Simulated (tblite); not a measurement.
Geometry relaxation, with input and output: C5H7F3N (part 1 of 2)

The run: geometry relaxation of C5H7F3N, multiplicity 2. Method and program: GFN2-xTB geometry optimisation, gas phase (tblite 0.8.0).

It belongs to a series of runs on one base structure; here: H removed from N.

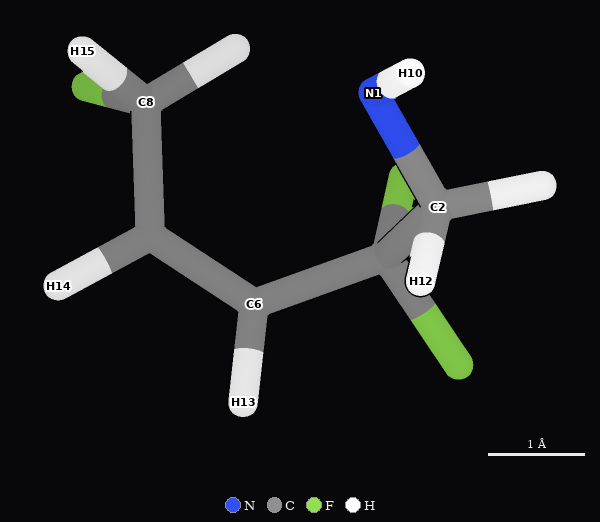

*The structure as given in the input (stick view, seen at a tilt; atoms are numbered from 1 in the order of the input).*

Bond lengths as drawn: C–C 1.33 to 1.51 Å, C–F 1.38 to 1.40 Å, C–H 1.09 to 1.14 Å, C–N 1.45 Å and H–N 1.05 Å.

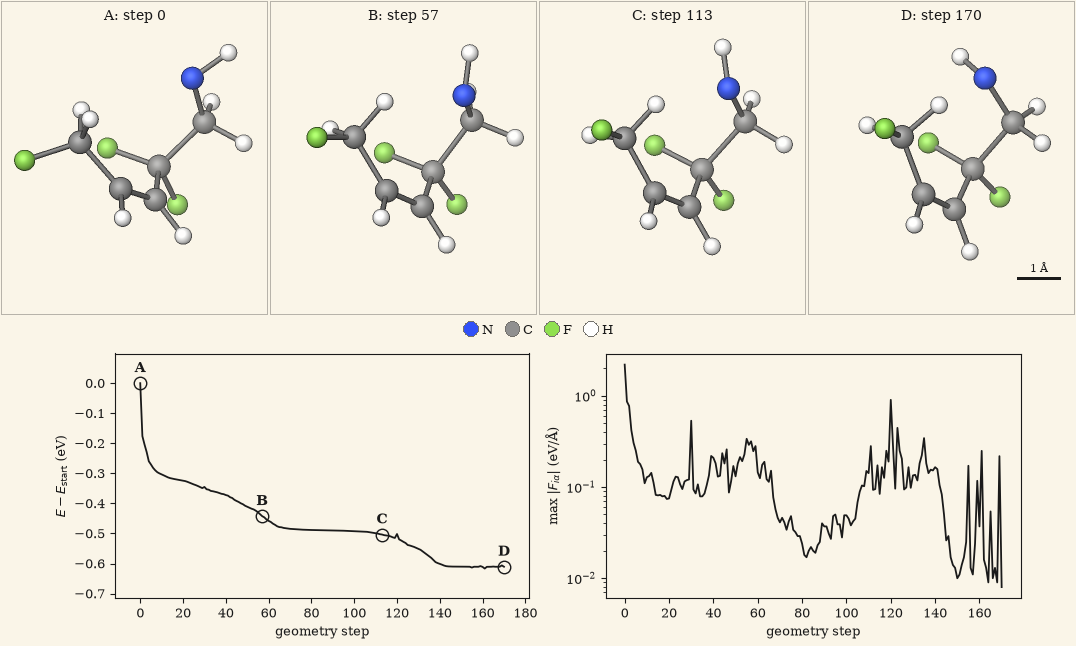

*Frames of the relaxation (ball-and-stick view, seen at a tilt) above the curves, on which the letters mark them (steps are counted from 0).*

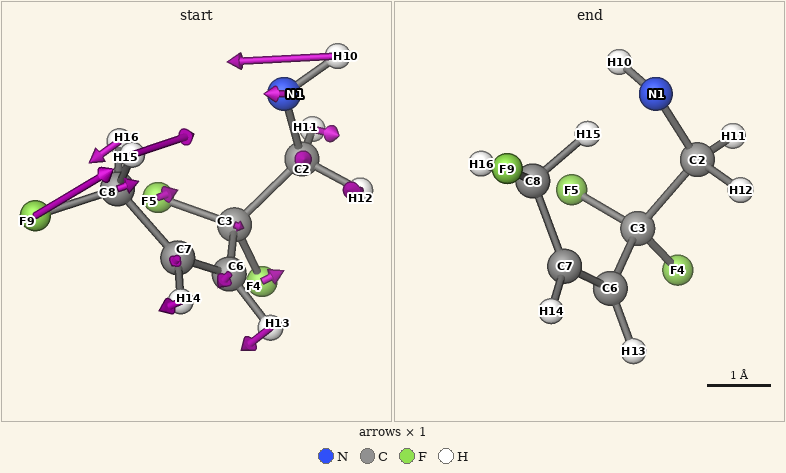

*Before (left) and after (right) the relaxation, at one scale (ball-and-stick view, seen at a tilt). The pink arrows give the displacements, at true length.*

The largest move after the best rigid fit is that of H10, 1.86 Å. By element the largest moves are H 1.86 Å, F 1.84 Å, C 0.47 Å, N 0.38 Å. Distances before and after: C2–C3 1.509 → 1.568 Å, C8–H15 1.135 → 1.182 Å, N1–C2 1.449 → 1.408 Å, C3–F4 1.398 → 1.361 Å. Among the angles that change: C2–C3–F5 115.3° → 108.5°, C3–C2–H11 111.8° → 105.5°, F4–C3–C6 104.7° → 110.0°. The energy falls by 0.611 eV in 170 geometry steps. The largest force component goes from 2.2 to 0.008 eV/Å. (Atoms are counted from 1 in the order of the input.)

These pictures come from the run below.

**Input file**
```
{"job": {"kind": "relax", "xc": "GFN2-xTB", "basis": "xTB"}, "charge": 0, "multiplicity": 2}
N     -1.362100     1.399900     0.348200
C     -1.798300     0.031900     0.155400
C     -0.670100    -0.964500     0.267500
F     -1.267800    -2.210100     0.054600
F     -0.090400    -1.059100     1.511800
C      0.309600    -0.826600    -0.825600
C      1.423900    -0.111300    -0.758100
C      1.893300     0.674800     0.390200
F      3.124000     0.256400     0.876400
H     -2.199200     1.999500     0.143200
H     -2.612500    -0.181800     0.882000
H     -2.192200    -0.031200    -0.885300
H      0.091200    -1.366100    -1.743600
H      2.062900    -0.120500    -1.661300
H      2.068500     1.724100    -0.005500
H      1.211400     0.793700     1.238900
```

The first line tells a small driver script what to run in tblite; the rest is the geometry in Å.

Run as:
```bash
OMP_NUM_THREADS=1 python <driver script> task.json out
```

**Output**
```
step      E/eV     max force
  0    -850.58639    2.206
  1    -850.76272    0.995
  2    -850.79047    0.882
  3    -850.81556    0.456
  4    -850.84622    0.419
  5    -850.85679    0.301
  6    -850.86810    0.212
  7    -850.87634    0.205
  8    -850.88272    0.210
  9    -850.88665    0.133
 10    -850.88987    0.171
 11    -850.89316    0.165
 12    -850.89676    0.166
 13    -850.89997    0.137
 14    -850.90234    0.091
 15    -850.90406    0.091
 16    -850.90548    0.092
 17    -850.90678    0.092
 18    -850.90803    0.093
 19    -850.90924    0.101
 20    -850.91053    0.087
 21    -850.91219    0.102
 22    -850.91451    0.123
 23    -850.91742    0.146
 24    -850.92043    0.152
 25    -850.92319    0.126
 26    -850.92574    0.127
 27    -850.92877    0.135
 28    -850.93234    0.158
 29    -850.93551    0.166
 30    -850.93167    0.660
 31    -850.93935    0.129
 32    -850.94081    0.105
 33    -850.94490    0.135
 34    -850.94604    0.102
 35    -850.94784    0.098
 36    -850.94954    0.097
 37    -850.95209    0.121
 38    -850.95456    0.146
 39    -850.95571    0.279
 40    -850.95865    0.226
 41    -850.96058    0.189
 42    -850.96582    0.154
 43    -850.96845    0.162
 44    -850.97446    0.260
 45    -850.97827    0.198
 46    -850.98162    0.268
 47    -850.98604    0.116
 48    -850.98922    0.131
 49    -850.99419    0.185
 50    -850.99737    0.159
 51    -851.00067    0.210
 52    -851.00402    0.227
 53    -851.00637    0.214
 54    -851.01056    0.231
 55    -851.01581    0.339
 56    -851.02214    0.293
 57    -851.02891    0.329
 58    -851.03281    0.303
 59    -851.04003    0.313
 60    -851.04450    0.180
 61    -851.04805    0.143
 62    -851.05370    0.227
 63    -851.05770    0.225
 64    -851.06254    0.146
 65    -851.06519    0.118
 66    -851.06586    0.174
 67    -851.06796    0.096
 68    -851.06908    0.070
 69    -851.07042    0.052
 70    -851.07105    0.057
 71    -851.07156    0.054
 72    -851.07189    0.046
 73    -851.07236    0.042
 74    -851.07283    0.044
 75    -851.07343    0.051
 76    -851.07388    0.046
 77    -851.07420    0.037
 78    -851.07445    0.034
 79    -851.07469    0.032
 80    -851.07488    0.029
 81    -851.07502    0.027
 82    -851.07512    0.021
 83    -851.07521    0.024
 84    -851.07530    0.026
 85    -851.07538    0.022
 86    -851.07546    0.026
 87    -851.07555    0.029
 88    -851.07571    0.038
 89    -851.07593    0.051
 90    -851.07617    0.043
 91    -851.07637    0.039
 92    -851.07653    0.036
 93    -851.07670    0.036
 94    -851.07696    0.059
 95    -851.07728    0.060
 96    -851.07759    0.043
 97    -851.07784    0.043
 98    -851.07808    0.034
 99    -851.07836    0.049
100    -851.07870    0.055
101    -851.07902    0.061
102    -851.07929    0.048
103    -851.07953    0.058
104    -851.07984    0.050
105    -851.08024    0.079
106    -851.08095    0.094
107    -851.08206    0.109
108    -851.08322    0.145
109    -851.08448    0.193
110    -851.08531    0.152
111    -851.08674    0.387
112    -851.08883    0.112
113    -851.08992    0.107
114    -851.09210    0.234
115    -851.09300    0.109
116    -851.09405    0.184
117    -851.09613    0.131
118    -851.09923    0.269
119    -851.10140    0.202
120    -851.08825    0.965
121    -851.10611    0.287
122    -851.10994    0.108
123    -851.11429    0.457
124    -851.11805    0.259
125    -851.12481    0.219
126    -851.12649    0.118
127    -851.12886    0.147
128    -851.13125    0.205
129    -851.13443    0.106
130    -851.13728    0.152
131    -851.14081    0.180
132    -851.14609    0.150
133    -851.15136    0.216
134    -851.15623    0.289
135    -851.16161    0.357
136    -851.16754    0.224
137    -851.17436    0.152
138    -851.18168    0.189
139    -851.18496    0.215
140    -851.18749    0.187
141    -851.19017    0.160
142    -851.19321    0.118
143    -851.19522    0.105
144    -851.19603    0.055
145    -851.19642    0.031
146    -851.19661    0.033
147    -851.19672    0.020
148    -851.19678    0.018
149    -851.19683    0.014
150    -851.19687    0.012
151    -851.19689    0.014
152    -851.19693    0.018
153    -851.19700    0.020
154    -851.19713    0.029
155    -851.19981    0.199
156    -851.19711    0.016
157    -851.19705    0.012
158    -851.19726    0.030
159    -851.19497    0.142
160    -851.19766    0.041
161    -851.20317    0.288
162    -851.19737    0.021
163    -851.19727    0.015
164    -851.19716    0.010
165    -851.19649    0.065
166    -851.19722    0.012
167    -851.19732    0.015
168    -851.19710    0.011
169    -851.19263    0.261
170    -851.19714    0.010
```

**Trajectory as extended XYZ (Å, eV, eV/Å), 14 of the 171 frames kept, from step=0 to step=170**
```
16
Properties=species:S:1:pos:R:3:forces:R:3 step=0 energy=-850.58639
N    -1.3621    1.3999    0.3482   -1.3060  -0.7900  -0.3910
C    -1.7983    0.0319    0.1554    0.0330   2.1970   0.1980
C    -0.6701   -0.9645    0.2675   -0.2250  -1.3910   0.3020
F    -1.2678   -2.2101    0.0546    0.0300   0.1600   0.4670
F    -0.0904   -1.0591    1.5118   -0.6510   0.1220  -0.6610
C     0.3096   -0.8266   -0.8256    0.9960   0.3630  -0.5500
C     1.4239   -0.1113   -0.7581    0.2000  -0.7350  -0.9290
C     1.8933    0.6748    0.3902    0.6370   1.9070   0.1080
F     3.1240    0.2564    0.8764   -0.4340  -0.0230  -0.2480
H    -2.1992    1.9995    0.1432    0.9870  -0.4210   0.3140
H    -2.6125   -0.1818    0.8820    0.2170  -0.1740  -0.3430
H    -2.1922   -0.0312   -0.8853   -0.1420  -0.3040   0.4740
H     0.0912   -1.3661   -1.7436   -0.2130   0.0810   0.3140
H     2.0629   -0.1205   -1.6613   -0.2090   0.1170   0.7390
H     2.0685    1.7241   -0.0055    0.0190  -0.6770   0.3580
H     1.2114    0.7937    1.2389    0.0620  -0.4310  -0.1510
16
Properties=species:S:1:pos:R:3:forces:R:3 step=13 energy=-850.89997
N    -1.3475    1.3414    0.3195    0.0660   0.0790  -0.0350
C    -1.8276    0.0558    0.1265    0.0360   0.0860   0.0070
C    -0.7000   -0.9884    0.2309   -0.0470  -0.0650   0.0290
F    -1.3007   -2.2137    0.0817    0.0480  -0.0890  -0.0590
F    -0.2101   -1.0118    1.4968    0.0070   0.0030  -0.0090
C     0.3556   -0.8323   -0.8255   -0.1120  -0.0790  -0.0080
C     1.4535   -0.0983   -0.7741   -0.0320  -0.0030  -0.0390
C     1.9107    0.7415    0.3699    0.0210   0.0580   0.0210
F     3.1259    0.2765    0.8204    0.0600  -0.0080   0.0540
H    -2.0800    2.0382    0.2121   -0.0150  -0.0180   0.0210
H    -2.5964   -0.2242    0.8756   -0.0080   0.0310  -0.0130
H    -2.3240   -0.0835   -0.8532   -0.0590  -0.0050   0.0230
H     0.1117   -1.3994   -1.7123    0.0360  -0.0280  -0.0280
H     2.1206   -0.1044   -1.6256    0.0140  -0.0130   0.0110
H     2.0873    1.7693    0.0408   -0.0230   0.1060  -0.0720
H     1.2135    0.7423    1.2051    0.0060  -0.0580   0.0980
16
Properties=species:S:1:pos:R:3:forces:R:3 step=26 energy=-850.92574
N    -1.2814    1.3385    0.1652   -0.0440   0.0010  -0.0110
C    -1.8345    0.0662    0.1213    0.0680  -0.0620   0.0160
C    -0.7334   -1.0184    0.1961    0.0730   0.0210  -0.0160
F    -1.3386   -2.2373    0.0262   -0.0040   0.0610  -0.0610
F    -0.2483   -1.0664    1.4676   -0.0580   0.0320   0.0250
C     0.3572   -0.8600   -0.8265    0.0050   0.0160  -0.0150
C     1.4478   -0.1128   -0.7435   -0.0410   0.0350   0.0090
C     1.8943    0.7591    0.3878   -0.0260  -0.0190  -0.0580
F     3.1693    0.3801    0.7578   -0.0650   0.0480   0.0510
H    -2.0106    2.0339    0.2996    0.0500   0.0950  -0.0060
H    -2.5701   -0.1262    0.9274    0.0330  -0.0320  -0.0110
H    -2.4057   -0.0909   -0.8177    0.0760  -0.0590   0.0550
H     0.1690   -1.4491   -1.7139   -0.0070   0.0230   0.0100
H     2.1460   -0.1157   -1.5738   -0.0750  -0.0640   0.0540
H     1.9789    1.7986    0.0444   -0.0730  -0.0270   0.0180
H     1.2527    0.7092    1.2707    0.0880  -0.0700  -0.0590
16
Properties=species:S:1:pos:R:3:forces:R:3 step=39 energy=-850.95571
N    -1.2420    1.3480   -0.0806    0.0050   0.0490   0.1420
C    -1.8196    0.1004    0.1207   -0.0050   0.0420   0.0140
C    -0.7536   -1.0409    0.1593   -0.0370   0.0890  -0.0040
F    -1.4035   -2.2197   -0.0955    0.0060   0.0950   0.0670
F    -0.3238   -1.1695    1.4476   -0.0020   0.0650  -0.0640
C     0.3657   -0.8885   -0.8225    0.0000  -0.1080   0.0130
C     1.4633   -0.1575   -0.7079   -0.0450   0.0390  -0.0190
C     1.8329    0.7598    0.4081    0.0360   0.0430   0.0190
F     3.1886    0.6829    0.6501   -0.1140   0.0090  -0.0220
H    -1.7498    2.0955    0.3980    0.0930  -0.2190  -0.1460
H    -2.4560    0.0063    1.0161   -0.0180  -0.0520  -0.0110
H    -2.4521   -0.1550   -0.7526    0.0360   0.0280   0.0290
H     0.2039   -1.4964   -1.6996    0.0220   0.0090  -0.0670
H     2.1868   -0.1918   -1.5123    0.0080   0.0290   0.0490
H     1.6329    1.8012    0.1141   -0.0470  -0.0930   0.0210
H     1.3187    0.5342    1.3454    0.0620  -0.0230  -0.0230
```

The GFN2-xTB geometry optimisation behind this (16 atoms in its input) needed 0.87 s of wall time on one thread of Arm Neoverse V2, with a peak memory of 0.18 GiB. The host was shared with other jobs.
